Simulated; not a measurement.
# Al3Ag4: from a guess to a relaxed structure, part 2 of 3

Aim: relax a trial structure of Al3Ag4 and see where it ends.

DFT PBE, scalar-relativistic, plane waves, PAW.

### 3 Coarse relaxation

input.yaml reads:

```yaml
crystal:
  lattice:
    - [3.02863347, -4.02259202, 0.0]
    - [3.02863347, 4.02259202, 0.0]
    - [0.0, 0.0, 5.84073346]
  atoms:
    - { symbol: Al, position: [0.0, 0.5, 0.0] }
    - { symbol: Al, position: [0.5, 0.0, 0.0] }
    - { symbol: Al, position: [0.0, 0.0, 0.0] }
    - { symbol: Ag, position: [0.79434631, 0.20565369, 0.5] }
    - { symbol: Ag, position: [0.20565369, 0.79434631, 0.5] }
    - { symbol: Ag, position: [0.5, 0.5, 0.5] }
    - { symbol: Ag, position: [0.5, 0.5, 0.0] }
basis:
  ecutwfc: 420
kpoints:
  mp_grid: { grid: [4, 4, 4] }
hamiltonian:
  xc: pbe
scf:
  occupations: { method: gaussian, width: 0.1 }
  lower_state_search: "off"
output:
  forces: true
  stress: true
  eigenvalues: true
relax:
  adjacent_minimum: "off"
  f_tol: 0.04
  max_steps: 70
  cell: { stress_tol: 0.4 }
```

Run with:

```console
$ dft run input.yaml --threads 1 --pin off --max-ram 2560MiB --backend cpu --events-out ev --progress --plain --runs-dir out
```

The log of the run:

```text
Warning: RAYON_NUM_THREADS=1 ignored (pool sized by the plan → 1); use --threads N
Engine: dft, x86_64-unknown-linux-gnu
Pseudopotentials: kind: paw
Pseudopotential: Al, paw, valence charge 3, recommended cutoff 420 eV (normal), Al.paw
Pseudopotential: Ag, paw, valence charge 19, recommended cutoff 420 eV (normal), Ag.paw
Functional definition: PBE
  parameter kappa = 0.804
  parameter beta = 0.06672455060314922
  exchange = pbe_x(kappa = kappa, mu = beta*pi^2/3)
  correlation = pbe_c(beta = beta)
Crystal: 7 atoms, lattice volume = 142.315 Å³
Basis set: ecut = 420 eV, 2793 PW (Γ), exchange–correlation on 72×72×80 points (8 copies of the dense FFT grid, shifted against one another)
Bands: 51, of which v1, the nominal top of the filled ones, is band 43 counted from 1 (42 counted from 0)
Symmetry: 8 space group operations
Space group: Cmmm (ITA 65), of the structure as read, at distance tolerance 5.2e-5 Å
k-points: 21 of 64
Non-local potential: Al, projectors of the file, l = 0: 2, l = 1: 2, l = 2: 1
Non-local potential: Ag, projectors of the file, l = 0: 3, l = 1: 2, l = 2: 2, l = 3: 1
PAW form: soft (Blöchl's): semilocal exchange-correlation on the pseudo side does not see the compensation charge
PAW one-centre angular grid: Al, 110 points (default); XC on 64 Gauss nodes
PAW one-centre angular grid: Ag, 590 points (default); XC on 64 Gauss nodes
Initial density: superposition of atomic densities (neutral atoms: chi_scale 0, normalization atom), corrected by the library's trained network
Initial wavefunctions: pseudopotential atomic-orbital guess
Functional: x = pbe(κ = 0.804, μ = 0.2195149727645171), c = pbe(β = 0.06672455060314922)
SCF iter   1: F=—  HF=-31971.272130 eV  |F-HF|=—  |Δ(HF+E_count)|=         —  Δρ=3.35e-3  dr2=8.40e-2  ethr=1.77e-3  ⟨swp⟩=7.3  Hψ=3968  notcnv=0  defer=1
preconditioner: auto → Kerker (q_TF=auto, 2.504 Å⁻¹)  [metal: Δε(μ)=0.031 eV  Ē_g=7.379 eV  σ=0.100 eV  W_gap=0.17  n_scr=28 (ndim 8)  ℏωp=22.7 eV  f_vac=0.000  D(μ)=3.54/eV (n_scr^D=22)]
SCF iter   2: F=—  HF=-31971.264964 eV  |F-HF|=—  |Δ(HF+E_count)|=   7.17e-3  Δρ=2.03e-3  dr2=3.36e-2  ethr=9.88e-5  ⟨swp⟩=1.0  Hψ=1239  notcnv=0  defer=1
SCF iter   3: F=—  HF=-31971.258243 eV  |F-HF|=—  |Δ(HF+E_count)|=   6.72e-3  Δρ=9.81e-4  dr2=4.05e-3  ethr=3.95e-5  ⟨swp⟩=2.0  Hψ=1143  notcnv=0  defer=1
SCF iter   4: F=—  HF=-31971.257405 eV  |F-HF|=—  |Δ(HF+E_count)|=   8.37e-4  Δρ=2.51e-4  dr2=1.45e-4  ethr=4.76e-6  ⟨swp⟩=2.3  Hψ=1427  notcnv=0  defer=1
SCF iter   5: F=—  HF=-31971.257389 eV  |F-HF|=—  |Δ(HF+E_count)|=   1.59e-5  Δρ=7.98e-5  dr2=9.49e-6  ethr=1.70e-7  ⟨swp⟩=2.0  Hψ=1511  notcnv=0  defer=1
SCF iter   6: F=—  HF=-31971.257556 eV  |F-HF|=—  |Δ(HF+E_count)|=   1.67e-4  Δρ=3.94e-5  dr2=2.59e-6  ethr=1.12e-8  ⟨swp⟩=2.0  Hψ=1606  notcnv=0  defer=2
SCF iter   7: F=—  HF=-31971.257556 eV  |F-HF|=—  |Δ(HF+E_count)|=   1.80e-7  Δρ=1.84e-5  dr2=4.85e-7  ethr=3.05e-9  ⟨swp⟩=2.0  Hψ=1826  notcnv=0  defer=2
SCF iter   8: F=-31971.257556 eV  HF=-31971.257556 eV  |F-HF|=4.91e-9  |Δ(HF+E_count)|=   5.34e-8  Δρ=4.49e-6  dr2=4.08e-8  ethr=1.18e-10  ⟨swp⟩=9.3  Hψ=4213  notcnv=0
SCF 1 converged in 8 iterations: F = -31971.257556 eV  dr2 = 4.08e-8
relax step   1: F+E_penalty+E_count = -31971.25755582 eV  Δ(F+E_penalty+E_count) = +0.000e0 eV  max|allowed force component| = 3.395e0 eV/Å  Δτ_max = 0.0000 Å  P = +5.012 GPa  Ω = 142.315 Å³  (8 SCF iters, dr2 threshold 1.00e-7 eV, accepted)
Crystal: 7 atoms, lattice volume = 138.147 Å³
Basis set: ecut = 420 eV, 2721 PW (Γ), exchange–correlation on 72×72×80 points (8 copies of the dense FFT grid, shifted against one another)
Initial density: handed on by an earlier stage of this run
Initial wavefunctions: those handed on with the density
iter 1 solved again at ethr=7.97e-5 eV; its pass at ethr=3.10e-3 eV (dr2=6.78e-2 eV) is discarded
SCF iter   1: F=—  HF=-31972.962111 eV  |F-HF|=—  |Δ(HF+E_count)|=         —  Δρ=6.57e-3  dr2=6.81e-2  ethr=7.97e-5  ⟨swp⟩=1.2  Hψ=5340  notcnv=0
preconditioner: auto → Kerker (q_TF=auto, 2.516 Å⁻¹)  [metal: Δε(μ)=0.024 eV  Ē_g=7.316 eV  σ=0.100 eV  W_gap=0.13  n_scr=32 (ndim 8)  ℏωp=23.0 eV  f_vac=0.000  D(μ)=3.48/eV (n_scr^D=22)]
SCF iter   2: F=—  HF=-31972.952273 eV  |F-HF|=—  |Δ(HF+E_count)|=   9.84e-3  Δρ=3.40e-3  dr2=1.60e-2  ethr=7.97e-5  ⟨swp⟩=2.2  Hψ=1543  notcnv=0
SCF iter   3: F=—  HF=-31972.950081 eV  |F-HF|=—  |Δ(HF+E_count)|=   2.19e-3  Δρ=1.23e-3  dr2=3.25e-3  ethr=1.89e-5  ⟨swp⟩=1.2  Hψ=1076  notcnv=0
SCF iter   4: F=—  HF=-31972.949643 eV  |F-HF|=—  |Δ(HF+E_count)|=   4.38e-4  Δρ=3.41e-4  dr2=2.36e-4  ethr=3.82e-6  ⟨swp⟩=2.0  Hψ=1402  notcnv=0
SCF iter   5: F=—  HF=-31972.949670 eV  |F-HF|=—  |Δ(HF+E_count)|=   2.70e-5  Δρ=9.19e-5  dr2=1.20e-5  ethr=2.77e-7  ⟨swp⟩=2.0  Hψ=1547  notcnv=0
SCF iter   6: F=—  HF=-31972.949669 eV  |F-HF|=—  |Δ(HF+E_count)|=   8.49e-7  Δρ=3.40e-5  dr2=1.54e-6  ethr=1.41e-8  ⟨swp⟩=2.0  Hψ=1865  notcnv=0
SCF iter   7: F=-31972.949669 eV  HF=-31972.949669 eV  |F-HF|=6.73e-8  |Δ(HF+E_count)|=   2.06e-7  Δρ=1.23e-5  dr2=2.02e-7  ethr=8.24e-10  ⟨swp⟩=6.0  Hψ=4158  notcnv=0
SCF 2 converged in 7 iterations: F = -31972.949669 eV  dr2 = 2.02e-7
relax step   2: F+E_penalty+E_count = -31972.94966904 eV  Δ(F+E_penalty+E_count) = -1.692e0 eV  max|allowed force component| = 9.058e-1 eV/Å  Δτ_max = 0.1482 Å  P = -0.279 GPa  Ω = 138.147 Å³  energy of the carried Pulay correction = +1.448e-3 eV  (7 SCF iters, dr2 threshold 7.00e-7 eV, accepted)
Crystal: 7 atoms, lattice volume = 130.190 Å³
Basis set: ecut = 420 eV, 2555 PW (Γ), exchange–correlation on 72×72×80 points (8 copies of the dense FFT grid, shifted against one another)
iter 1 solved again at ethr=1.78e-4 eV; its pass at ethr=3.10e-3 eV (dr2=1.51e-1 eV) is discarded
SCF iter   1: F=—  HF=-31973.488413 eV  |F-HF|=—  |Δ(HF+E_count)|=         —  Δρ=8.15e-3  dr2=1.53e-1  ethr=1.78e-4  ⟨swp⟩=1.3  Hψ=4860  notcnv=0
preconditioner: auto → Resta (q_TF=auto, 2.541 Å⁻¹)  ε∞=10.8  [insulator: Δε(μ)=0.143 eV  Ē_g=7.560 eV  σ=0.100 eV  W_gap=0.69  n_scr=32 (ndim 8)  ℏωp=23.7 eV  f_vac=0.000  D(μ)=2.08/eV (n_scr^D=8)  ε∞_Penn≈10.8]
SCF iter   2: F=—  HF=-31973.456093 eV  |F-HF|=—  |Δ(HF+E_count)|=   3.23e-2  Δρ=3.09e-3  dr2=1.94e-2  ethr=1.78e-4  ⟨swp⟩=2.2  Hψ=1595  notcnv=0
SCF iter   3: F=—  HF=-31973.452017 eV  |F-HF|=—  |Δ(HF+E_count)|=   4.08e-3  Δρ=1.46e-3  dr2=4.68e-3  ethr=2.28e-5  ⟨swp⟩=1.4  Hψ=1177  notcnv=0
SCF iter   4: F=—  HF=-31973.450992 eV  |F-HF|=—  |Δ(HF+E_count)|=   1.03e-3  Δρ=2.85e-4  dr2=1.25e-4  ethr=5.50e-6  ⟨swp⟩=2.3  Hψ=1519  notcnv=0
SCF iter   5: F=—  HF=-31973.450915 eV  |F-HF|=—  |Δ(HF+E_count)|=   7.71e-5  Δρ=1.48e-4  dr2=2.37e-5  ethr=1.46e-7  ⟨swp⟩=2.0  Hψ=1635  notcnv=0
SCF iter   6: F=—  HF=-31973.450910 eV  |F-HF|=—  |Δ(HF+E_count)|=   4.65e-6  Δρ=3.76e-5  dr2=1.66e-6  ethr=2.79e-8  ⟨swp⟩=2.0  Hψ=1832  notcnv=0
SCF iter   7: F=-31973.450910 eV  HF=-31973.450910 eV  |F-HF|=8.54e-9  |Δ(HF+E_count)|=   4.94e-8  Δρ=5.77e-6  dr2=4.45e-8  ethr=8.24e-10  ⟨swp⟩=7.8  Hψ=4265  notcnv=0
SCF 3 converged in 7 iterations: F = -31973.450910 eV  dr2 = 4.45e-8
relax step   3: F+E_penalty+E_count = -31973.45091039 eV  Δ(F+E_penalty+E_count) = -5.012e-1 eV  max|allowed force component| = 4.970e-1 eV/Å  Δτ_max = 0.0481 Å  P = +0.873 GPa  Ω = 130.190 Å³  energy of the carried Pulay correction = +4.334e-3 eV  (7 SCF iters, dr2 threshold 7.00e-7 eV, accepted)
[... 12 lines left out ...]
relax step   4: F+E_penalty+E_count = -31973.66961691 eV  Δ(F+E_penalty+E_count) = -2.187e-1 eV  max|allowed force component| = 2.735e-1 eV/Å  Δτ_max = 0.0331 Å  P = +2.400 GPa  Ω = 124.986 Å³  energy of the carried Pulay correction = +6.315e-3 eV  (7 SCF iters, dr2 threshold 7.00e-7 eV, accepted)
[... 11 lines left out ...]
relax step   5: F+E_penalty+E_count = -31973.75081143 eV  Δ(F+E_penalty+E_count) = -8.119e-2 eV  max|allowed force component| = 1.929e-1 eV/Å  Δτ_max = 0.0160 Å  P = +0.894 GPa  Ω = 126.827 Å³  energy of the carried Pulay correction = +5.605e-3 eV  (6 SCF iters, dr2 threshold 7.00e-7 eV, accepted)
[... 12 lines left out ...]
relax step   6: F+E_penalty+E_count = -31973.76592864 eV  Δ(F+E_penalty+E_count) = -1.512e-2 eV  max|allowed force component| = 3.759e-3 eV/Å  Δτ_max = 0.0669 Å  P = -0.500 GPa  Ω = 128.672 Å³  energy of the carried Pulay correction = +4.904e-3 eV  (7 SCF iters, dr2 threshold 7.00e-7 eV, accepted)
[... 11 lines left out ...]
relax step   7: F+E_penalty+E_count = -31973.76866005 eV  Δ(F+E_penalty+E_count) = -2.731e-3 eV  max|allowed force component| = 1.819e-4 eV/Å  Δτ_max = 0.0017 Å  P = +0.084 GPa  Ω = 127.889 Å³  energy of the carried Pulay correction = +5.201e-3 eV  (6 SCF iters, dr2 threshold 7.00e-7 eV, accepted)
[... 11 lines left out ...]
relax step   8: F+E_penalty+E_count = -31973.77525119 eV  Δ(F+E_penalty+E_count) = -6.591e-3 eV  max|allowed force component| = 1.207e-4 eV/Å  Δτ_max = 0.0000 Å  P = +0.201 GPa  Ω = 127.889 Å³  stress off target by 6.10e-1 GPa  SCF on the basis re-selected at this cell (its energy is not comparable with the rows above)  (6 SCF iters)
[... 10 lines left out ...]
relax step   9: F+E_penalty+E_count = -31973.77617773 eV  Δ(F+E_penalty+E_count) = -9.265e-4 eV  max|allowed force component| = 1.406e-3 eV/Å  Δτ_max = 0.0009 Å  P = +0.011 GPa  Ω = 128.153 Å³  energy of the carried Pulay correction = -9.840e-5 eV  (4 SCF iters, dr2 threshold 7.00e-7 eV, accepted)
iter 1 solved again at ethr=1.11e-7 eV; its pass at ethr=3.10e-3 eV (dr2=9.46e-5 eV) is discarded
SCF iter   1: F=—  HF=-31973.776422 eV  |F-HF|=—  |Δ(HF+E_count)|=         —  Δρ=1.83e-5  dr2=4.54e-7  ethr=1.11e-7  ⟨swp⟩=3.0  Hψ=6449  notcnv=0
preconditioner: auto → Resta (q_TF=auto, 2.548 Å⁻¹)  ε∞=10.5  [insulator: Δε(μ)=0.153 eV  Ē_g=7.730 eV  σ=0.100 eV  W_gap=0.54  n_scr=28 (ndim 8)  ℏωp=23.9 eV  f_vac=0.000  D(μ)=0.57/eV (n_scr^D=0)  ε∞_Penn≈10.5]
SCF iter   2: F=—  HF=-31973.776285 eV  |F-HF|=—  |Δ(HF+E_count)|=   1.37e-4  Δρ=9.97e-6  dr2=1.34e-7  ethr=5.34e-10  ⟨swp⟩=2.0  Hψ=1632  notcnv=0
SCF iter   3: F=—  HF=-31973.776286 eV  |F-HF|=—  |Δ(HF+E_count)|=   2.04e-9  Δρ=4.30e-6  dr2=3.22e-8  ethr=1.58e-10  ⟨swp⟩=2.1  Hψ=1510  notcnv=0
SCF iter   4: F=-31973.776285 eV  HF=-31973.776285 eV  |F-HF|=1.09e-10  |Δ(HF+E_count)|=   5.12e-9  Δρ=8.47e-7  dr2=7.86e-10  ethr=5.27e-12  ⟨swp⟩=3.8  Hψ=3977  notcnv=0
SCF 10 converged in 4 iterations: F = -31973.776285 eV  dr2 = 7.86e-10
relax step  10: F+E_penalty+E_count = -31973.77628550 eV  Δ(F+E_penalty+E_count) = -1.078e-4 eV  max|allowed force component| = 1.405e-3 eV/Å  Δτ_max = 0.0000 Å  P = +0.012 GPa  Ω = 128.153 Å³  stress off target by 5.73e-2 GPa  SCF on the basis re-selected at this cell (its energy is not comparable with the rows above)  (4 SCF iters)
basis re-selected at this cell: Δ(F+E_penalty+E_count) = -1.078e-4 eV, ΔP = +0.001 GPa vs the last step (what re-selecting the basis moved, of the pressure what is left beyond the Pulay correction that the steps carried, after the strain that the cell walked since its last selection, with what the two solves' SCF thresholds leave and, on support functions, any second-order correction that the steps lacked; it is no measure of the basis error at this ecutwfc). This SCF's stress stands 5.73e-2 GPa from its target on what of the cell is left free (relax.cell.stress_tol is 4.00e-1 GPa) and its largest allowed force component is 1.40e-3 eV/Å (relax.f_tol is 4.00e-2 eV/Å): within both
SCF converged after 4 iterations
Free energy (F): -31973.776285 eV
Harris-Foulkes:  -31973.776285 eV  (|F-HF|=1.09e-10)
Internal energy: -31973.773436 eV  (E = F + TS)
E sigma→0 (E₀):  -31973.774861 eV
Entropy (-TS):   -0.002849 eV (-0.407 meV/atom)
Fermi energy:    12.445235 eV
--- Per-component energies (eV) ---
  E_band       = -1285.129898
  E_kinetic    = 2174.341806
  E_local      = -12735.926510  (includes V_loc(G=0)·N_el)
  E_nonlocal   = 348.532517
  E_hartree    = 5803.530591
  E_xc         = -857.396240
  E_vxc        = -1024.773026  (∫ρ·V_xc dr)
  E_paw        = -17008.309378  (= ΣΔE_a)
  E_vpaw       = -1654.366547  (= ΣTr[D̂ρ^β])
  E_aug_tail   = 0.001233  (compensation charges beyond the density's cutoff)
  E_ewald      = -9698.547455
  E_smearing   = -0.002849  (= −TS)
  E_closure    = 0.000000  (closes the sum)
  Σ components = -31973.776285   (vs F -31973.776285, Δ=0.00e0)
--- Forces (eV/Å), atoms counted from 1 ---
  atom   1  Al     0.00000000     0.00000000     0.00000000
  atom   2  Al     0.00000000     0.00000000     0.00000000
  atom   3  Al     0.00000000     0.00000000     0.00000000
  atom   4  Ag     0.00000000    -0.00140464     0.00000000
  atom   5  Ag     0.00000000     0.00140464     0.00000000
  atom   6  Ag     0.00000000     0.00000000     0.00000000
  atom   7  Ag     0.00000000     0.00000000     0.00000000
  max |Σ_I F_I| component: 2.17e-19 eV/Å
--- Stress (GPa, compression-positive) ---
        0.057263       0.000000       0.000000
        0.000000      -0.024524       0.000000
        0.000000       0.000000       0.002379
  P = ⅓ Tr σ = 0.0117 GPa (0.117 kbar)
--- Band table (eV; the first three rows and the last of 21) ---
  k-point 0: bands = ["-81.0749", "-79.9113", "-79.9078", "-79.6776", "-44.5884", "-44.5878", "-44.4370", "-43.4297", "-43.4245", "-43.3708", "-43.3705", "-43.3439", "-43.3439", "-43.2245", "-43.1294", "-43.1293", "2.5163", "5.5346", "5.7584", "5.7611", "6.1836", "6.1842", "6.6163", "6.9442", "7.3118", "7.3138", "7.5928", "7.5959", "7.6036", "7.6069", "7.8736", "7.8738", "7.9498", "7.9510", "8.2128", "8.5526", "8.5527", "9.0951", "9.9181", "10.2329", "10.2387", "11.2012", "11.5200", "11.5244", "12.3042", "15.4051", "16.6785", "16.6870", "16.7385", "17.4409", "17.4630"]
  k-point 1: bands = ["-81.0749", "-79.9113", "-79.9078", "-79.6776", "-44.5883", "-44.5877", "-44.4312", "-43.4297", "-43.4244", "-43.3708", "-43.3705", "-43.3439", "-43.3439", "-43.2310", "-43.1294", "-43.1294", "2.7270", "5.7292", "5.7316", "5.8705", "6.3275", "6.3280", "6.4643", "7.2382", "7.3366", "7.3384", "7.4957", "7.4979", "7.5056", "7.6076", "7.6106", "7.8515", "7.8519", "7.8629", "7.8648", "8.3671", "8.4034", "8.4041", "9.4268", "10.5426", "10.5480", "11.8715", "11.8765", "12.0820", "13.3219", "14.5542", "15.0945", "15.0997", "15.3656", "16.3023", "16.3090"]
  k-point 2: bands = ["-81.0748", "-79.9113", "-79.9078", "-79.6777", "-44.5883", "-44.5877", "-44.4254", "-43.4297", "-43.4244", "-43.3708", "-43.3705", "-43.3439", "-43.3439", "-43.2375", "-43.1295", "-43.1294", "2.9932", "5.7008", "5.7031", "5.9302", "6.5376", "6.5381", "6.6377", "6.9830", "7.2849", "7.2861", "7.3634", "7.3651", "7.6111", "7.6138", "7.7580", "7.8050", "7.8078", "7.8170", "7.8272", "7.8277", "8.3091", "8.3100", "8.7093", "10.8393", "10.8445", "11.9618", "12.4568", "12.4632", "13.9574", "13.9605", "14.1638", "14.5459", "15.6029", "15.6097", "16.4850"]
  k-point 20: bands = ["-81.0748", "-79.9102", "-79.9090", "-79.6777", "-44.5883", "-44.5878", "-44.4255", "-43.4279", "-43.4262", "-43.3746", "-43.3626", "-43.3502", "-43.3403", "-43.2376", "-43.1310", "-43.1293", "4.5043", "4.5286", "5.9756", "6.0787", "6.1893", "6.4570", "6.5513", "6.6880", "6.7210", "7.3214", "7.3693", "7.4186", "7.4471", "7.5953", "7.8085", "7.8088", "7.8593", "8.0441", "8.0637", "8.1001", "8.1317", "8.9330", "8.9407", "9.0449", "9.2048", "9.8466", "12.0716", "13.2785", "14.8798", "16.1718", "16.3281", "16.7111", "17.8141", "18.1312", "18.1348"]
--- Relaxed structure (8 steps of the walk, 8 accepted, 2 SCFs on fresh bases) ---
  F+E_penalty+E_count = -31973.77628550 eV   max|allowed force component| = 1.405e-3 eV/Å   (the final SCF, on the basis selected at the relaxed cell)
  cell:  # Å, volume = 128.1532 Å³
    - [2.651037001186651, -4.595732426195605, 0.0]
    - [2.651037001186651, 4.595732426195605, 0.0]
    - [0.0, 0.0, 5.259312271149108]
  atoms:
    - { symbol: Al, position: [5.551115123125783e-17, 0.5, 0.0] }
    - { symbol: Al, position: [0.5, 5.551115123125783e-17, 0.0] }
    - { symbol: Al, position: [-4.928516502655581e-19, 4.928516502655583e-19, 0.0] }
    - { symbol: Ag, position: [0.8332680174850952, 0.16673198251490506, 0.5] }
    - { symbol: Ag, position: [0.16673198251490506, 0.8332680174850952, 0.5] }
    - { symbol: Ag, position: [0.5000000000000001, 0.5000000000000001, 0.5] }
    - { symbol: Ag, position: [0.5000000000000001, 0.5000000000000001, 0.0] }
```

Run time: 57 s. Hardware: 1 thread of Intel Xeon at 2.80GHz (Skylake/Cascade Lake), shared host; peak memory 0.51 GiB.

The steps of the relaxation:

```
step  E - E(step 1) (eV/cell)  largest force component (eV/Å)  pressure (GPa)  volume (Å³)
   1                   0.0000                          3.3946            5.01       142.31
   2                  -1.6921                          0.9058           -0.28       138.15
   3                  -2.1934                          0.4970            0.87       130.19
   4                  -2.4121                          0.2735            2.40       124.99
   5                  -2.4933                          0.1929            0.89       126.83
   6                  -2.5084                          0.0038           -0.50       128.67
   7                  -2.5111                          0.0002            0.08       127.89
   8                  -2.5177                          0.0001            0.20       127.89
   9                  -2.5186                          0.0014            0.01       128.15
  10                  -2.5187                          0.0014            0.01       128.15
```

Step 1 is the start. Steps 8, 10 each repeat the geometry before them on a plane-wave basis chosen anew, so the energy can jump there without any move.

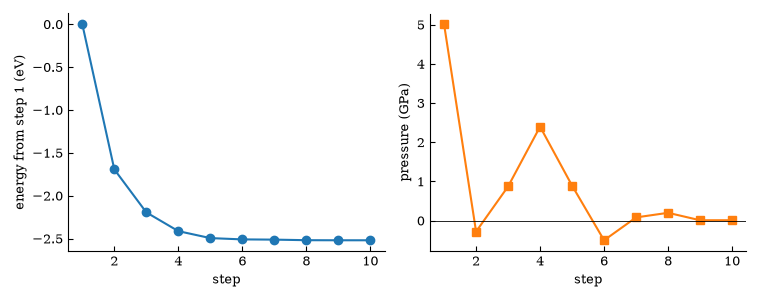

Energy and pressure along the relaxation.

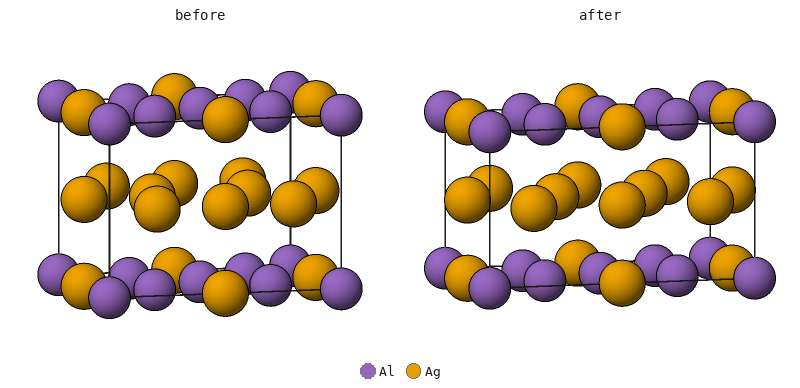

The structure before (left) and after (right) the relaxation, drawn at the same scale.

Lengths and angles in the start's conventional setting:

|  | before | after | change |
| --- | --- | --- | --- |
| a (Å) | 6.057 | 5.302 | -12.5 % |
| b (Å) | 8.045 | 9.191 | +14.2 % |
| c (Å) | 5.841 | 5.259 | -10.0 % |
| volume (Å³/atom) | 20.33 | 18.31 | -10.0 % |
| shortest distance (Å) | 2.368 | 2.630 | +11.0 % |
| space group (0.01 Å) | Cmmm | P6/mmm | changed |

Forces and stress were held to the start's 8 operations: a distortion of lower symmetry was not tested.

(Part 2 of 3 ends here.)
